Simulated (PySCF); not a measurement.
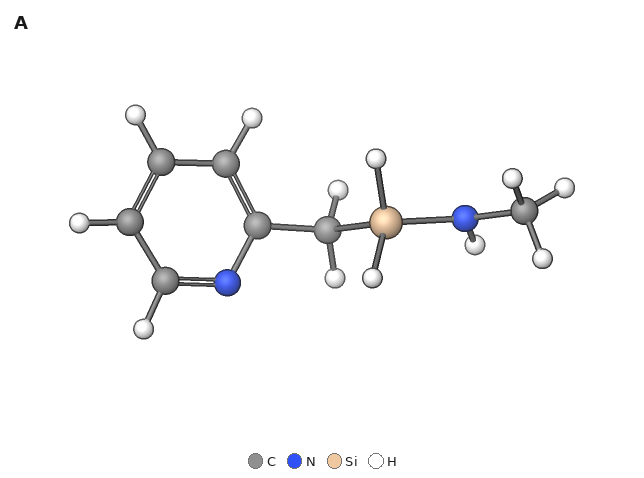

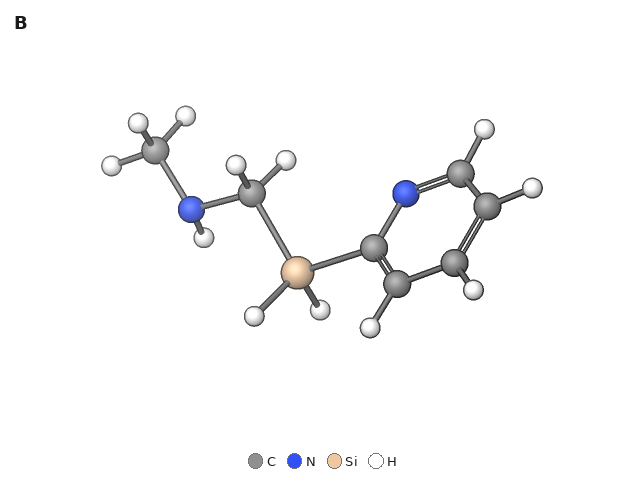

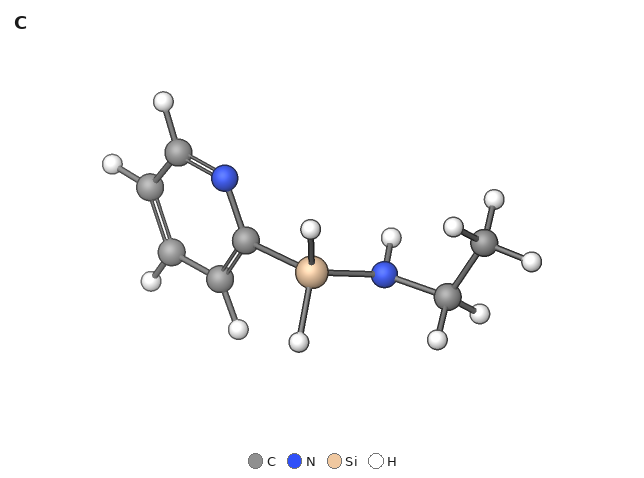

3 stationary structures of one formula. Geometries: GFN2-xTB. Electronic energies: PBE0/pcSseg-1 (PySCF 2.14.0), without zero-point energy. No frequency run is at hand to confirm each as a minimum. Each is one conformer, not always the lowest.

Are they conformers, stereoisomers or constitutional isomers?

They are constitutional isomers of C7H12N2Si: A `CN[SiH2]Cc1ccccn1`, B `CNC[SiH2]c1ccccn1`, C `CCN[SiH2]c1ccccn1`.

Which is lowest in energy, and by how much?

A is lowest; C lies 0.177 eV above it, B lies 0.986 eV above it.

The geometry is semi-empirical. Around Si such bond lengths and angles can be off by a tenth of an ångström or more and by several degrees, and values that hang on the shape move with them.

Cost: 3 timed runs behind this (PBE0/pcSseg-1 NMR shielding; inputs of 22 atoms) took 1.7 to 2.1 min of wall time each, on one thread of Arm Neoverse N1. The hosts were shared with other jobs.
